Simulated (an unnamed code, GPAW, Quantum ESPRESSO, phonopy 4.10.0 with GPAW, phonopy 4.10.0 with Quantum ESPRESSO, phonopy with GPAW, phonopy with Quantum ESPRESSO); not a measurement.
# LiSc (Pm-3m): converging finite-displacement phonons

Which setting is enough for the force constants of LiSc (Pm-3m)?

Program: Quantum ESPRESSO 7.5. Level of theory: DFT PBE, scalar-relativistic, plane waves, JTH PAW pseudopotentials (first level). Results are calculated unless marked as measured.

The structure was built from a prototype and need not be the compound's stable phase.

## (1) Starting point

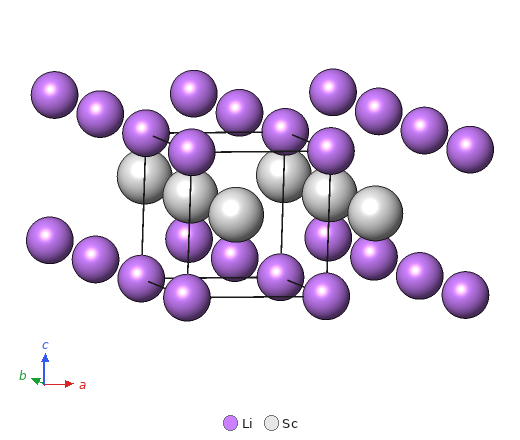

Start, viewed slightly off an axis; lithium purple, scandium white. 2×3×1 cells are drawn. Some periodic images of atoms are drawn too.

## (2) A probe with smearing

A cheap run with smearing and empty bands tells whether the crystal has a gap, which sets the smearing width and the k meshes later on.

This step: DFT PBE, scalar-relativistic, plane waves, PAW; PAW set soft_1 (unnamed code).

File input.yaml:

```yaml
crystal:
  lattice:
    - [3.52230651, 0.0, 0.0]
    - [0.0, 3.52230651, 0.0]
    - [0.0, 0.0, 3.52230651]
  atoms:
    - { symbol: Li, position: [0.0, 0.0, 0.0] }
    - { symbol: Sc, position: [0.5, 0.5, 0.5] }
kpoints:
  mp_grid: { grid: [6, 6, 6] }
hamiltonian:
  xc: pbe
  pseudopotentials: { kind: paw, paw: { folder: soft_1 } }
scf:
  occupations: { method: gaussian, width: 0.1 }
output:
  forces: true
  stress: true
  eigenvalues: true
```

On the command line:

```bash
$ dft run input.yaml --threads 2 --pin off --max-ram 5120MiB --backend cpu --events-out ev --progress --plain --runs-dir out
```

The runs that follow: relaxing the cell, Quantum ESPRESSO PBE; displaced cells, Quantum ESPRESSO PBE (own cell); force constants by phonopy, Quantum ESPRESSO PBE (own cell); forces on displaced atoms, grid spacing 0.13 Å; forces on displaced atoms, grid spacing 0.28 Å; force constants by phonopy, grid spacing 0.28 Å; the two compared: Quantum ESPRESSO PBE JTH PAW 50 (own cell) and GPAW PBE dzp, h 0.28; displaced cells, grid spacing 0.24 Å; forces on displaced atoms, grid spacing 0.2 Å; forces on displaced atoms, grid spacing 0.17 Å; the ladder. Settings of the main run: X PBE, P JTH PAW, cutoff 50 Ry, smearing width 0.00735 Ry, 12×12×12 k-mesh, own relaxed cell on, 1×1×1 supercell, displacement 0.02 Å, n displaced cells 2.

Q: Predict the highest and lowest optical mode, Quantum ESPRESSO PBE JTH PAW 50 (own cell).

2 atoms give 6 modes, of which three are translations at zero and 3 are optical. In the optical mode the centre of mass rests, so Li takes the share M(Sc)/(M(Li) + M(Sc)) = 87 % of the kinetic energy. No other member stays within 4 cm⁻¹ of the first run.

| Quantity | Value |
| --- | --- |
| highest and lowest optical mode, Quantum ESPRESSO PBE JTH PAW 50 (own cell) | 355 and 355 cm⁻¹ |
| highest and lowest optical mode, GPAW PBE dzp, h 0.28 | 350 and 350 cm⁻¹ |
| highest optical zone-centre mode (no LO-TO term) (first level) | 354.7 cm⁻¹ |

With Quantum ESPRESSO PBE the optical modes of LiSc at the zone centre lie at 355 cm⁻¹, so it is stable at Γ. No row of the table has an imaginary mode at the zone centre; other wavevectors were not solved. All members share one cell. These are harmonic frequencies at zero temperature: anharmonic shifts and linewidths and thermal expansion are left out. In a metal the frequencies hang on the k mesh and the smearing, most of all near Kohn anomalies. The structure is a hypothetical one, built on a prototype. The electrons are smeared by 0.1 eV in the forces, which acts like an electron temperature; in a metal or semimetal, modes can move by several per cent with it and with the k mesh.

Wall times in the study that this comes from, which may hold more runs than are used here (PBE, LiSc, 2 atoms), on shared hosts:

| program | run | k-mesh | cutoff | basis | supercell | hardware | runs | wall time |
| --- | --- | --- | --- | --- | --- | --- | --- | --- |
| unnamed code | SCF | 6×6×6 | 420 eV | – | – | 2 threads of Arm Neoverse V2 | 1 | 0.87 s |

[Host names and launcher messages were left out of these logs when they were recorded.]

[Logs are printed without paths, hosts, clocks, repeated set-up lines and the standing remarks that a program may print on its own settings, such as how far it seeks lower states.]

[Hosts, paths, dates, database ids (printed as entryN), source tags and the programs' standing remarks are cut or masked in the printed files.]
